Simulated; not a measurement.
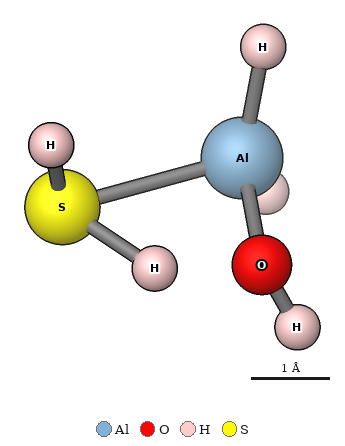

*The input geometry (ball-and-stick view, seen at a tilt). Sticks mark near contacts.*

Bond lengths as drawn: Al–H 1.58 Å, Al–O 1.83 Å, Al–S 2.45 Å, H–O 0.97 Å and H–S 1.35 to 1.54 Å.

## Run report: AlH5SO, molecular dynamics (part 1 of 3)

- system: AlH5SO
- method: RKS CAM-B3LYP-D4/6-31G*

It belongs to a series of runs on one base structure; here: dynamics from the highest image of the converged band.

The program's output
```
Engine: dft, x86_64-unknown-linux-gnu
Functional definition: CAM-B3LYP
  parameter alpha = 0.19
  parameter beta = 0.46
  parameter omega = 0.33/bohr
  parameter ac = 0.81
  exchange = (1 - alpha - beta)*b88_x + beta*b88_x_sr(omega) + alpha*exact_x + beta*exact_x_lr(omega)
  correlation = (1 - ac)*vwn5_c + ac*lyp_c
652 factors; integrals over basis functions are off by at most 7.2e-4 eV
267 factors; integrals over basis functions are off by at most 9.7e-7 eV
mean field evaluation 1: about -19556.4372 eV, gradient 4.5e1 eV
mean field evaluation 2: about -19553.6650 eV, gradient 6.1e1 eV
mean field evaluation 4: about -19560.0509 eV, gradient 1.2e0 eV
mean field evaluation 8: about -19560.0642 eV, gradient 7.6e-3 eV
mean field -19560.06416784 eV, -718.8190998805 hartree, gradient 8.8e-5 eV, S^2 0.000000; 0 other end points of the search recorded, 0 dependent functions left out
the calculation of the forces begins
reference -19560.06429522 eV, -718.8191045614 hartree; 21, 21 occupied and 42, 42 virtual orbitals, 652 factors
md step     0: t =     0.00 fs  T =   300.0 K  F+E_penalty+E_count = -19560.18532467 eV  E_kin = 0.232668 eV  conserved = -19559.95265668 eV  (23 SCF iters)
these checks for a lower state are left out or cut short: starts, cluster_reference, orbital_swaps, neighbouring_geometries, increment
652 factors; integrals over basis functions are off by at most 7.2e-4 eV
267 factors; integrals over basis functions are off by at most 9.7e-7 eV
mean field evaluation 16: about -19560.0482 eV, gradient 3.4e-3 eV
mean field -19560.05675340 eV, -718.8188274048 hartree, gradient 2.6e-5 eV, S^2 0.000000; 0 other end points of the search recorded, 0 dependent functions left out
the calculation of the forces begins
reference -19560.05688078 eV, -718.8188320861 hartree; 21, 21 occupied and 42, 42 virtual orbitals, 652 factors
md step     1: t =     0.50 fs  T =   290.6 K  F+E_penalty+E_count = -19560.17787552 eV  E_kin = 0.225341 eV  conserved = -19559.95253479 eV  (28 SCF iters)
[... from here on the SCF iterations and repeated set-up lines of each step are left out, up to the last step ...]
md step     2: t =     1.00 fs  T =   265.7 K  F+E_penalty+E_count = -19560.15803913 eV  E_kin = 0.206078 eV  conserved = -19559.95196102 eV  (28 SCF iters)
md step     3: t =     1.50 fs  T =   236.9 K  F+E_penalty+E_count = -19560.13498467 eV  E_kin = 0.183764 eV  conserved = -19559.95122057 eV  (28 SCF iters)
md step     4: t =     2.00 fs  T =   218.3 K  F+E_penalty+E_count = -19560.12010131 eV  E_kin = 0.169289 eV  conserved = -19559.95081224 eV  (24 SCF iters)
md step     5: t =     2.50 fs  T =   217.3 K  F+E_penalty+E_count = -19560.11958475 eV  E_kin = 0.168557 eV  conserved = -19559.95102802 eV  (24 SCF iters)
md step     6: t =     3.00 fs  T =   230.2 K  F+E_penalty+E_count = -19560.13020272 eV  E_kin = 0.178541 eV  conserved = -19559.95166176 eV  (28 SCF iters)
md step     7: t =     3.50 fs  T =   245.0 K  F+E_penalty+E_count = -19560.14225845 eV  E_kin = 0.190027 eV  conserved = -19559.95223191 eV  (28 SCF iters)
md step     8: t =     4.00 fs  T =   250.5 K  F+E_penalty+E_count = -19560.14668902 eV  E_kin = 0.194274 eV  conserved = -19559.95241497 eV  (28 SCF iters)
md step     9: t =     4.50 fs  T =   242.3 K  F+E_penalty+E_count = -19560.14012317 eV  E_kin = 0.187916 eV  conserved = -19559.95220692 eV  (28 SCF iters)
md step    10: t =     5.00 fs  T =   223.7 K  F+E_penalty+E_count = -19560.12527270 eV  E_kin = 0.173480 eV  conserved = -19559.95179279 eV  (28 SCF iters)
md step    11: t =     5.50 fs  T =   202.3 K  F+E_penalty+E_count = -19560.10828660 eV  E_kin = 0.156913 eV  conserved = -19559.95137374 eV  (28 SCF iters)
md step    12: t =     6.00 fs  T =   186.4 K  F+E_penalty+E_count = -19560.09562071 eV  E_kin = 0.144534 eV  conserved = -19559.95108694 eV  (24 SCF iters)
md step    13: t =     6.50 fs  T =   181.5 K  F+E_penalty+E_count = -19560.09177637 eV  E_kin = 0.140776 eV  conserved = -19559.95099988 eV  (24 SCF iters)
md step    14: t =     7.00 fs  T =   189.5 K  F+E_penalty+E_count = -19560.09812240 eV  E_kin = 0.146993 eV  conserved = -19559.95112944 eV  (28 SCF iters)
md step    15: t =     7.50 fs  T =   207.8 K  F+E_penalty+E_count = -19560.11261235 eV  E_kin = 0.161169 eV  conserved = -19559.95144383 eV  (28 SCF iters)
md step    16: t =     8.00 fs  T =   230.2 K  F+E_penalty+E_count = -19560.13034794 eV  E_kin = 0.178497 eV  conserved = -19559.95185143 eV  (28 SCF iters)
md step    17: t =     8.50 fs  T =   248.8 K  F+E_penalty+E_count = -19560.14514209 eV  E_kin = 0.192955 eV  conserved = -19559.95218720 eV  (25 SCF iters)
md step    18: t =     9.00 fs  T =   257.8 K  F+E_penalty+E_count = -19560.15218072 eV  E_kin = 0.199936 eV  conserved = -19559.95224506 eV  (27 SCF iters)
md step    19: t =     9.50 fs  T =   256.9 K  F+E_penalty+E_count = -19560.15115464 eV  E_kin = 0.199255 eV  conserved = -19559.95189947 eV  (27 SCF iters)
md step    20: t =    10.00 fs  T =   253.6 K  F+E_penalty+E_count = -19560.14793125 eV  E_kin = 0.196646 eV  conserved = -19559.95128555 eV  (27 SCF iters)
md step    21: t =    10.50 fs  T =   259.7 K  F+E_penalty+E_count = -19560.15224302 eV  E_kin = 0.201407 eV  conserved = -19559.95083557 eV  (27 SCF iters)
md step    22: t =    11.00 fs  T =   283.9 K  F+E_penalty+E_count = -19560.17117794 eV  E_kin = 0.220189 eV  conserved = -19559.95098880 eV  (27 SCF iters)
md step    23: t =    11.50 fs  T =   323.7 K  F+E_penalty+E_count = -19560.20282601 eV  E_kin = 0.251037 eV  conserved = -19559.95178869 eV  (27 SCF iters)
md step    24: t =    12.00 fs  T =   364.8 K  F+E_penalty+E_count = -19560.23573660 eV  E_kin = 0.282889 eV  conserved = -19559.95284791 eV  (27 SCF iters)
md step    25: t =    12.50 fs  T =   388.2 K  F+E_penalty+E_count = -19560.25472183 eV  E_kin = 0.301036 eV  conserved = -19559.95368546 eV  (27 SCF iters)
md step    26: t =    13.00 fs  T =   379.5 K  F+E_penalty+E_count = -19560.24829461 eV  E_kin = 0.294320 eV  conserved = -19559.95397422 eV  (27 SCF iters, 3 dispersion substeps)
md step    27: t =    13.50 fs  T =   335.8 K  F+E_penalty+E_count = -19560.21394176 eV  E_kin = 0.260420 eV  conserved = -19559.95352163 eV  (27 SCF iters, 3 dispersion substeps)
md step    28: t =    14.00 fs  T =   269.0 K  F+E_penalty+E_count = -19560.16094665 eV  E_kin = 0.208661 eV  conserved = -19559.95228586 eV  (27 SCF iters, 3 dispersion substeps)
md step    29: t =    14.50 fs  T =   205.7 K  F+E_penalty+E_count = -19560.11019676 eV  E_kin = 0.159548 eV  conserved = -19559.95064896 eV  (27 SCF iters, 3 dispersion substeps)
md step    30: t =    15.00 fs  T =   177.8 K  F+E_penalty+E_count = -19560.08748236 eV  E_kin = 0.137928 eV  conserved = -19559.94955401 eV  (28 SCF iters, 3 dispersion substeps)
md step    31: t =    15.50 fs  T =   205.6 K  F+E_penalty+E_count = -19560.10935489 eV  E_kin = 0.159478 eV  conserved = -19559.94987647 eV  (28 SCF iters, 3 dispersion substeps)
md step    32: t =    16.00 fs  T =   282.8 K  F+E_penalty+E_count = -19560.17078959 eV  E_kin = 0.219294 eV  conserved = -19559.95149518 eV  (28 SCF iters, 3 dispersion substeps)
md step    33: t =    16.50 fs  T =   378.7 K  F+E_penalty+E_count = -19560.24707224 eV  E_kin = 0.293692 eV  conserved = -19559.95338022 eV  (27 SCF iters, 3 dispersion substeps)
md step    34: t =    17.00 fs  T =   456.6 K  F+E_penalty+E_count = -19560.30866977 eV  E_kin = 0.354090 eV  conserved = -19559.95457931 eV  (27 SCF iters, 3 dispersion substeps)
md step    35: t =    17.50 fs  T =   491.2 K  F+E_penalty+E_count = -19560.33570075 eV  E_kin = 0.380927 eV  conserved = -19559.95477349 eV  (27 SCF iters, 3 dispersion substeps)
md step    36: t =    18.00 fs  T =   476.5 K  F+E_penalty+E_count = -19560.32363257 eV  E_kin = 0.369530 eV  conserved = -19559.95410254 eV  (25 SCF iters, 3 dispersion substeps)
md step    37: t =    18.50 fs  T =   424.0 K  F+E_penalty+E_count = -19560.28173555 eV  E_kin = 0.328827 eV  conserved = -19559.95290894 eV  (27 SCF iters, 3 dispersion substeps)
md step    38: t =    19.00 fs  T =   356.0 K  F+E_penalty+E_count = -19560.22779051 eV  E_kin = 0.276118 eV  conserved = -19559.95167299 eV  (27 SCF iters, 3 dispersion substeps)
md step    39: t =    19.50 fs  T =   296.0 K  F+E_penalty+E_count = -19560.18049236 eV  E_kin = 0.229598 eV  conserved = -19559.95089458 eV  (27 SCF iters, 3 dispersion substeps)
md step    40: t =    20.00 fs  T =   259.1 K  F+E_penalty+E_count = -19560.15176709 eV  E_kin = 0.200973 eV  conserved = -19559.95079394 eV  (28 SCF iters, 3 dispersion substeps)
md step    41: t =    20.50 fs  T =   247.8 K  F+E_penalty+E_count = -19560.14336990 eV  E_kin = 0.192221 eV  conserved = -19559.95114892 eV  (28 SCF iters, 3 dispersion substeps)
md step    42: t =    21.00 fs  T =   255.9 K  F+E_penalty+E_count = -19560.15000068 eV  E_kin = 0.198473 eV  conserved = -19559.95152722 eV  (28 SCF iters, 3 dispersion substeps)
md step    43: t =    21.50 fs  T =   275.9 K  F+E_penalty+E_count = -19560.16564844 eV  E_kin = 0.213989 eV  conserved = -19559.95165940 eV  (28 SCF iters, 3 dispersion substeps)
md step    44: t =    22.00 fs  T =   304.6 K  F+E_penalty+E_count = -19560.18780232 eV  E_kin = 0.236230 eV  conserved = -19559.95157206 eV  (28 SCF iters, 3 dispersion substeps)
md step    45: t =    22.50 fs  T =   342.8 K  F+E_penalty+E_count = -19560.21733283 eV  E_kin = 0.265853 eV  conserved = -19559.95148017 eV  (28 SCF iters, 3 dispersion substeps)
md step    46: t =    23.00 fs  T =   391.7 K  F+E_penalty+E_count = -19560.25542343 eV  E_kin = 0.303790 eV  conserved = -19559.95163319 eV  (27 SCF iters, 3 dispersion substeps)
md step    47: t =    23.50 fs  T =   448.3 K  F+E_penalty+E_count = -19560.29987585 eV  E_kin = 0.347665 eV  conserved = -19559.95221067 eV  (28 SCF iters, 3 dispersion substeps)
md step    48: t =    24.00 fs  T =   502.0 K  F+E_penalty+E_count = -19560.34252993 eV  E_kin = 0.389298 eV  conserved = -19559.95323240 eV  (27 SCF iters, 3 dispersion substeps)
md step    49: t =    24.50 fs  T =   535.0 K  F+E_penalty+E_count = -19560.36932023 eV  E_kin = 0.414901 eV  conserved = -19559.95441954 eV  (27 SCF iters, 3 dispersion substeps)
md step    50: t =    25.00 fs  T =   528.5 K  F+E_penalty+E_count = -19560.36495879 eV  E_kin = 0.409878 eV  conserved = -19559.95508110 eV  (27 SCF iters, 3 dispersion substeps)
md step    51: t =    25.50 fs  T =   475.8 K  F+E_penalty+E_count = -19560.32337747 eV  E_kin = 0.369015 eV  conserved = -19559.95436206 eV  (27 SCF iters, 3 dispersion substeps)
md step    52: t =    26.00 fs  T =   396.0 K  F+E_penalty+E_count = -19560.25931151 eV  E_kin = 0.307100 eV  conserved = -19559.95221102 eV  (27 SCF iters, 3 dispersion substeps)
md step    53: t =    26.50 fs  T =   331.2 K  F+E_penalty+E_count = -19560.20709607 eV  E_kin = 0.256885 eV  conserved = -19559.95021093 eV  (27 SCF iters, 3 dispersion substeps)
md step    54: t =    27.00 fs  T =   318.4 K  F+E_penalty+E_count = -19560.19713559 eV  E_kin = 0.246912 eV  conserved = -19559.95022398 eV  (28 SCF iters, 3 dispersion substeps)
md step    55: t =    27.50 fs  T =   358.7 K  F+E_penalty+E_count = -19560.23010550 eV  E_kin = 0.278174 eV  conserved = -19559.95193198 eV  (24 SCF iters, 3 dispersion substeps)
md step    56: t =    28.00 fs  T =   422.2 K  F+E_penalty+E_count = -19560.28092639 eV  E_kin = 0.327459 eV  conserved = -19559.95346783 eV  (27 SCF iters, 3 dispersion substeps)
md step    57: t =    28.50 fs  T =   477.6 K  F+E_penalty+E_count = -19560.32441396 eV  E_kin = 0.370422 eV  conserved = -19559.95399149 eV  (27 SCF iters, 3 dispersion substeps)
md step    58: t =    29.00 fs  T =   509.1 K  F+E_penalty+E_count = -19560.34876046 eV  E_kin = 0.394809 eV  conserved = -19559.95395108 eV  (27 SCF iters, 3 dispersion substeps)
md step    59: t =    29.50 fs  T =   512.4 K  F+E_penalty+E_count = -19560.35116646 eV  E_kin = 0.397405 eV  conserved = -19559.95376134 eV  (27 SCF iters, 3 dispersion substeps)
md step    60: t =    30.00 fs  T =   488.7 K  F+E_penalty+E_count = -19560.33236866 eV  E_kin = 0.378992 eV  conserved = -19559.95337688 eV  (27 SCF iters, 3 dispersion substeps)
md step    61: t =    30.50 fs  T =   443.8 K  F+E_penalty+E_count = -19560.29691577 eV  E_kin = 0.344213 eV  conserved = -19559.95270227 eV  (27 SCF iters, 3 dispersion substeps)
md step    62: t =    31.00 fs  T =   390.0 K  F+E_penalty+E_count = -19560.25431809 eV  E_kin = 0.302478 eV  conserved = -19559.95183997 eV  (27 SCF iters, 3 dispersion substeps)
md step    63: t =    31.50 fs  T =   343.5 K  F+E_penalty+E_count = -19560.21743657 eV  E_kin = 0.266428 eV  conserved = -19559.95100888 eV  (28 SCF iters, 3 dispersion substeps)
md step    64: t =    32.00 fs  T =   320.6 K  F+E_penalty+E_count = -19560.19903110 eV  E_kin = 0.248620 eV  conserved = -19559.95041132 eV  (28 SCF iters, 3 dispersion substeps)
md step    65: t =    32.50 fs  T =   332.9 K  F+E_penalty+E_count = -19560.20841476 eV  E_kin = 0.258222 eV  conserved = -19559.95019289 eV  (24 SCF iters, 3 dispersion substeps)
md step    66: t =    33.00 fs  T =   384.9 K  F+E_penalty+E_count = -19560.24897929 eV  E_kin = 0.298518 eV  conserved = -19559.95046163 eV  (29 SCF iters, 3 dispersion substeps)
md step    67: t =    33.50 fs  T =   470.8 K  F+E_penalty+E_count = -19560.31645150 eV  E_kin = 0.365151 eV  conserved = -19559.95130030 eV  (28 SCF iters, 3 dispersion substeps)
md step    68: t =    34.00 fs  T =   573.9 K  F+E_penalty+E_count = -19560.39778994 eV  E_kin = 0.445065 eV  conserved = -19559.95272511 eV  (27 SCF iters, 3 dispersion substeps)
md step    69: t =    34.50 fs  T =   666.5 K  F+E_penalty+E_count = -19560.47145354 eV  E_kin = 0.516907 eV  conserved = -19559.95454689 eV  (27 SCF iters, 3 dispersion substeps)
md step    70: t =    35.00 fs  T =   715.5 K  F+E_penalty+E_count = -19560.51110766 eV  E_kin = 0.554949 eV  conserved = -19559.95615846 eV  (27 SCF iters, 3 dispersion substeps)
md step    71: t =    35.50 fs  T =   695.2 K  F+E_penalty+E_count = -19560.49561174 eV  E_kin = 0.539149 eV  conserved = -19559.95646298 eV  (27 SCF iters, 3 dispersion substeps)
md step    72: t =    36.00 fs  T =   607.1 K  F+E_penalty+E_count = -19560.42534859 eV  E_kin = 0.470877 eV  conserved = -19559.95447162 eV  (27 SCF iters, 3 dispersion substeps)
md step    73: t =    36.50 fs  T =   495.3 K  F+E_penalty+E_count = -19560.33490204 eV  E_kin = 0.384121 eV  conserved = -19559.95078067 eV  (24 SCF iters, 3 dispersion substeps)
md step    74: t =    37.00 fs  T =   429.8 K  F+E_penalty+E_count = -19560.28152923 eV  E_kin = 0.333337 eV  conserved = -19559.94819215 eV  (28 SCF iters, 3 dispersion substeps)
md step    75: t =    37.50 fs  T =   457.6 K  F+E_penalty+E_count = -19560.30396348 eV  E_kin = 0.354859 eV  conserved = -19559.94910493 eV  (24 SCF iters, 3 dispersion substeps)
md step    76: t =    38.00 fs  T =   562.6 K  F+E_penalty+E_count = -19560.38884807 eV  E_kin = 0.436356 eV  conserved = -19559.95249163 eV  (27 SCF iters, 3 dispersion substeps)
md step    77: t =    38.50 fs  T =   682.5 K  F+E_penalty+E_count = -19560.48473197 eV  E_kin = 0.529346 eV  conserved = -19559.95538563 eV  (27 SCF iters, 3 dispersion substeps)
md step    78: t =    39.00 fs  T =   758.6 K  F+E_penalty+E_count = -19560.54455004 eV  E_kin = 0.588359 eV  conserved = -19559.95619144 eV  (27 SCF iters, 3 dispersion substeps)
md step    79: t =    39.50 fs  T =   768.4 K  F+E_penalty+E_count = -19560.55117638 eV  E_kin = 0.595920 eV  conserved = -19559.95525684 eV  (26 SCF iters, 3 dispersion substeps)
md step    80: t =    40.00 fs  T =   723.6 K  F+E_penalty+E_count = -19560.51482824 eV  E_kin = 0.561224 eV  conserved = -19559.95360390 eV  (27 SCF iters, 3 dispersion substeps)
md step    81: t =    40.50 fs  T =   653.2 K  F+E_penalty+E_count = -19560.45863951 eV  E_kin = 0.506625 eV  conserved = -19559.95201405 eV  (27 SCF iters, 3 dispersion substeps)
md step    82: t =    41.00 fs  T =   587.4 K  F+E_penalty+E_count = -19560.40639622 eV  E_kin = 0.455542 eV  conserved = -19559.95085452 eV  (27 SCF iters, 3 dispersion substeps)
md step    83: t =    41.50 fs  T =   549.1 K  F+E_penalty+E_count = -19560.37610316 eV  E_kin = 0.425881 eV  conserved = -19559.95022221 eV  (28 SCF iters, 3 dispersion substeps)
md step    84: t =    42.00 fs  T =   551.5 K  F+E_penalty+E_count = -19560.37780640 eV  E_kin = 0.427700 eV  conserved = -19559.95010678 eV  (24 SCF iters, 3 dispersion substeps)
md step    85: t =    42.50 fs  T =   596.9 K  F+E_penalty+E_count = -19560.41337531 eV  E_kin = 0.462895 eV  conserved = -19559.95047988 eV  (25 SCF iters, 3 dispersion substeps)
md step    86: t =    43.00 fs  T =   677.6 K  F+E_penalty+E_count = -19560.47684995 eV  E_kin = 0.525534 eV  conserved = -19559.95131640 eV  (27 SCF iters, 3 dispersion substeps)
md step    87: t =    43.50 fs  T =   776.8 K  F+E_penalty+E_count = -19560.55500902 eV  E_kin = 0.602452 eV  conserved = -19559.95255660 eV  (27 SCF iters, 3 dispersion substeps)
md step    88: t =    44.00 fs  T =   869.9 K  F+E_penalty+E_count = -19560.62870381 eV  E_kin = 0.674676 eV  conserved = -19559.95402785 eV  (27 SCF iters, 3 dispersion substeps)
md step    89: t =    44.50 fs  T =   929.3 K  F+E_penalty+E_count = -19560.67609810 eV  E_kin = 0.720745 eV  conserved = -19559.95535328 eV  (27 SCF iters, 3 dispersion substeps)
md step    90: t =    45.00 fs  T =   932.3 K  F+E_penalty+E_count = -19560.67899254 eV  E_kin = 0.723066 eV  conserved = -19559.95592635 eV  (27 SCF iters, 3 dispersion substeps)
md step    91: t =    45.50 fs  T =   873.2 K  F+E_penalty+E_count = -19560.63225773 eV  E_kin = 0.677182 eV  conserved = -19559.95507589 eV  (27 SCF iters, 3 dispersion substeps)
md step    92: t =    46.00 fs  T =   774.5 K  F+E_penalty+E_count = -19560.55328550 eV  E_kin = 0.600670 eV  conserved = -19559.95261518 eV  (24 SCF iters, 3 dispersion substeps)
md step    93: t =    46.50 fs  T =   687.4 K  F+E_penalty+E_count = -19560.48279776 eV  E_kin = 0.533086 eV  conserved = -19559.94971214 eV  (27 SCF iters, 3 dispersion substeps)
md step    94: t =    47.00 fs  T =   666.2 K  F+E_penalty+E_count = -19560.46547704 eV  E_kin = 0.516708 eV  conserved = -19559.94876864 eV  (28 SCF iters, 3 dispersion substeps)
```

Timing: the CAM-B3LYP-D4/6-31G* dynamics run behind this (8 atoms in its input) needed 3.4 min on one thread of AMD EPYC 9R45 (Zen 5), with a peak memory of 0.15 GiB. Command: `dft run input.yaml --threads 1 --pin off --max-ram 2048MiB --backend cpu --events-out ev --progress --plain --runs-dir out`. The host was shared, and the program was a development build.
